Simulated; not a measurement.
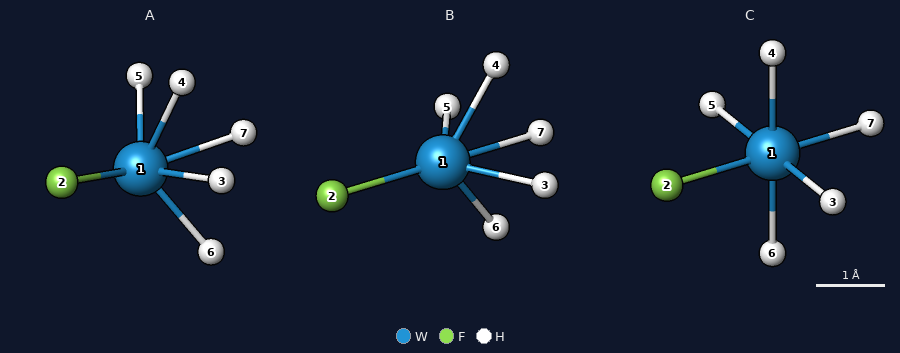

3 geometries from one relaxation of WH5F, in shuffled order. A ball-and-stick model, seen at a tilt.

The run prepares the start of a later molecular dynamics calculation, from a guessed geometry.

Method: RKS r2SCANh/def2-SVP. (no spin polarisation; force threshold 0.02 eV/Å; at most 40 steps)

Put them in the order of the run, from the start to the converged end.

Answer. C, B, A. They are steps 0, 6, 23, at +5.349 eV, +0.492 eV relative to the last. The largest moves after the best rigid fit, 0.60 Å, are those of H5 and H6. By element the largest moves are H 0.60 Å, W 0.57 Å, F 0.42 Å. Among the contacts that change: W1–H3 1.720 → 1.643 Å, W1–H7 1.720 → 1.679 Å, W1–F2 1.850 → 1.887 Å, W1–H5 1.720 → 1.696 Å. Among the angles between lasting bonds that change: H3–W1–H5 180.0° → 118.7°, F2–W1–H7 180.0° → 142.8°, F2–W1–H5 90.0° → 121.7°. The energy falls by 5.349 eV in 20 accepted moves (23 points after the start). Largest force component: 6.7 eV/Å at the start, 0.013 eV/Å at the end. The line search rejected the trial steps at points 11, 14, 19 of the run, counted from 0. The forces were under the threshold at step 8 (counted from 0), but the run went on from there. The run took 2.2 min on 1 thread of Arm Neoverse V1 (shared host), peak memory 0.16 GiB.
